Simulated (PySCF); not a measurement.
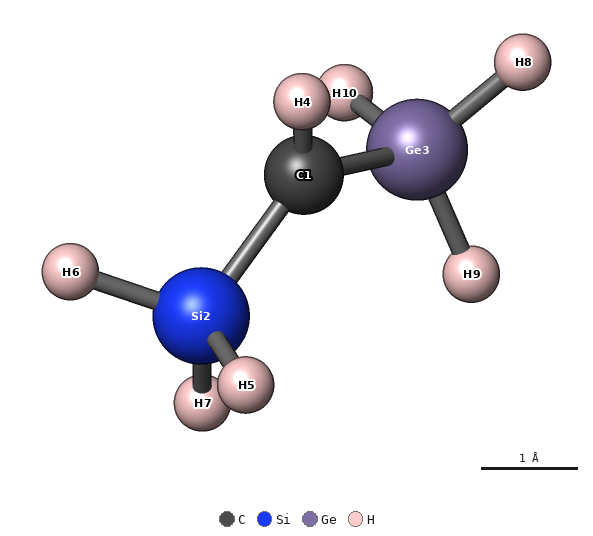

**Figure 1.** The input geometry (ball-and-stick view, seen at a tilt; atoms are numbered from 1 in the order of the input). Sticks mark near contacts. Bond lengths as drawn: C–Ge 1.96 Å, C–H 1.06 Å, C–Si 1.85 Å, Ge–H 1.47 to 1.49 Å and H–Si 1.46 Å.

# Geometry relaxation of CH7GeSi

CH7GeSi, multiplicity 2, computed with PBE0-D3(BJ)/def2-SVP geometry optimisation, gas phase (PySCF 2.14.0).

**Output**
```
step   0  E = -2407.91415752  max force = 0.028791
step   1  E = -2407.92048030  max force = 0.004030
step   2  E = -2407.92067510  max force = 0.000745
step   3  E = -2407.92068235  max force = 0.000176
optimisation converged
```

**Trajectory as extended XYZ (Å, eV, eV/Å), 4 frames, from step=0 to step=3**
```
10
Properties=species:S:1:pos:R:3:forces:R:3 step=0 energy=-65522.68164
C     0.0098   -0.3866    0.6145   -0.4711   0.8800  -1.4805
Si    1.6512    0.3308    0.1699   -0.5126  -0.2811   0.1407
Ge   -1.6453   -0.1771   -0.4106    1.3836  -0.1147   0.5662
H    -0.0396   -0.9516    1.5098   -0.1529  -0.8250   1.2383
H     2.0456    1.3252    1.1687    0.2352   0.4877   0.4332
H     2.6448   -0.7432    0.1779    0.5470  -0.4302  -0.0390
H     1.6148    0.9624   -1.1483   -0.0080   0.2706  -0.5620
H    -2.8212   -0.3297    0.4581   -1.0856  -0.1433   0.8897
H    -1.6929    1.1586   -1.0645    0.0578   0.9146  -0.4190
H    -1.7256   -1.2143   -1.4741    0.0065  -0.7586  -0.7677
10
Properties=species:S:1:pos:R:3:forces:R:3 step=1 energy=-65522.85369
C    -0.0301   -0.3715    0.6193    0.0573  -0.1345   0.1830
Si    1.6367    0.3149    0.1949    0.0807   0.0948  -0.0781
Ge   -1.6556   -0.1838   -0.3958   -0.1895   0.0610  -0.2042
H    -0.0988   -0.9707    1.5414   -0.0227   0.0469  -0.0847
H     2.0654    1.3404    1.2030   -0.0228  -0.0183  -0.0075
H     2.6857   -0.7561    0.1817   -0.0434  -0.0110   0.0087
H     1.6028    0.9651   -1.1524    0.0001  -0.0076   0.0248
H    -2.8904   -0.3388    0.5274    0.1290   0.0189  -0.0967
H    -1.6851    1.2092   -1.0837   -0.0030  -0.2072   0.0898
H    -1.7274   -1.2750   -1.5058    0.0143   0.1569   0.1649
10
Properties=species:S:1:pos:R:3:forces:R:3 step=2 energy=-65522.85900
C    -0.0290   -0.3816    0.6343    0.0185  -0.0151   0.0093
Si    1.6300    0.3174    0.1909    0.0312   0.0172   0.0090
Ge   -1.6484   -0.1814   -0.3960   -0.0383  -0.0063  -0.0028
H    -0.1000   -0.9806    1.5533   -0.0124   0.0108  -0.0261
H     2.0598    1.3421    1.1974   -0.0019   0.0018  -0.0024
H     2.6757   -0.7549    0.1707   -0.0040  -0.0066  -0.0018
H     1.5814    0.9672   -1.1546   -0.0093  -0.0023   0.0052
H    -2.8845   -0.3290    0.5112    0.0040   0.0048  -0.0028
H    -1.6666    1.1984   -1.0810    0.0066  -0.0055   0.0034
H    -1.7154   -1.2639   -1.4961    0.0054   0.0012   0.0090
10
Properties=species:S:1:pos:R:3:forces:R:3 step=3 energy=-65522.85919
C    -0.0280   -0.3795    0.6291    0.0077  -0.0018  -0.0023
Si    1.6339    0.3188    0.1922   -0.0021   0.0080   0.0004
Ge   -1.6520   -0.1824   -0.3964    0.0050   0.0016   0.0022
H    -0.1009   -0.9789    1.5467   -0.0063  -0.0074   0.0033
H     2.0627    1.3409    1.2016   -0.0008  -0.0008  -0.0005
H     2.6766   -0.7564    0.1709   -0.0028  -0.0020  -0.0006
H     1.5865    0.9714   -1.1516   -0.0011   0.0018  -0.0006
H    -2.8851   -0.3273    0.5142   -0.0008   0.0026   0.0054
H    -1.6707    1.1949   -1.0844    0.0011   0.0072  -0.0053
H    -1.7200   -1.2678   -1.4922    0.0000  -0.0090  -0.0019
```

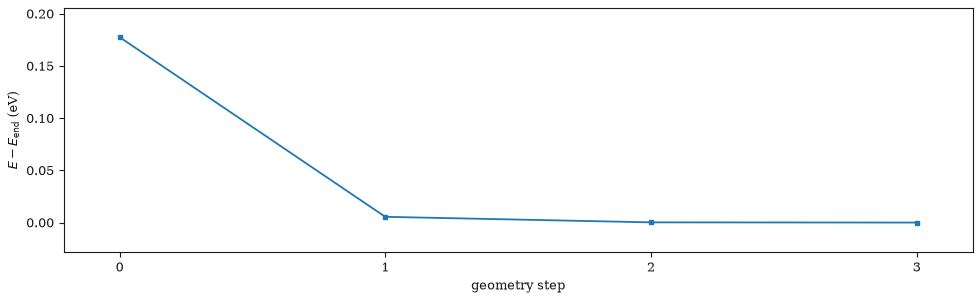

**Figure 2.** Progress of the relaxation, step by step (steps are counted from 0).

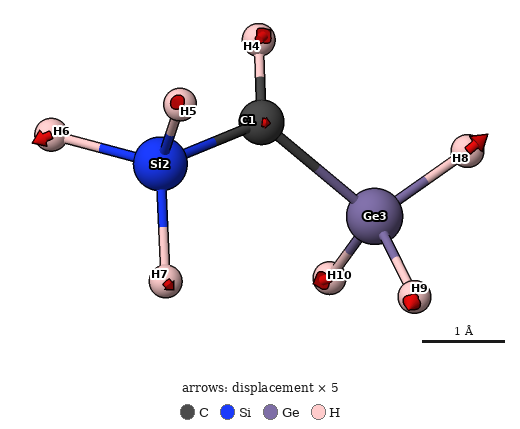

**Figure 3.** The starting structure with the displacements as red arrows, magnified 5 times (ball-and-stick view, seen at a tilt). The two geometries are laid on each other by the best rigid fit. Over 3 geometry steps the energy falls by 0.178 eV. Largest force component: 1.5 eV/Å at the start, 0.009 eV/Å at the end. The largest move after the best rigid fit is that of H8, 0.069 Å. Largest moves by element: H 0.069 Å, C 0.024 Å, Si 0.009 Å, Ge 0.008 Å. Among the contacts that change: Ge3–H8 1.470 → 1.540 Å, Ge3–H10 1.488 → 1.544 Å, C1–H4 1.060 → 1.098 Å, Si2–H5 1.464 → 1.499 Å. Among the angles that change: C1–Si2–H6 108.5° → 110.9°. (Atoms are counted from 1 in the order of the input.)

This output came from the following input.

**Input file**
```
{"job": {"xc": "PBE0", "basis": "def2-SVP", "d3": "d3bj", "grid": 2, "kind": "geom", "shake": 0.01}, "charge": 0, "multiplicity": 2}
C      0.009780    -0.386628     0.614539
Si     1.651187     0.330773     0.169933
Ge    -1.645337    -0.177141    -0.410628
H     -0.039558    -0.951549     1.509816
H      2.045601     1.325166     1.168716
H      2.644778    -0.743174     0.177903
H      1.614842     0.962345    -1.148332
H     -2.821239    -0.329680     0.458076
H     -1.692875     1.158557    -1.064501
H     -1.725628    -1.214252    -1.474049
```

The first line tells a small driver script what to run in PySCF; the rest is the geometry in Å.

Run as:
```bash
OMP_NUM_THREADS=1 python <driver script> task.json out
```

**Results in brief**

- outcome: converged
- total energy: −2407.920682 hartree
- ⟨S²⟩: 0.755
- dipole moment: 0.56 D
- point group: C1
- hardware: 1 CPU thread, shared host
- wall time: 54 s
- peak memory: 0.49 GiB

Hardware used: one thread of Arm Neoverse N1. The machine was shared with other jobs.
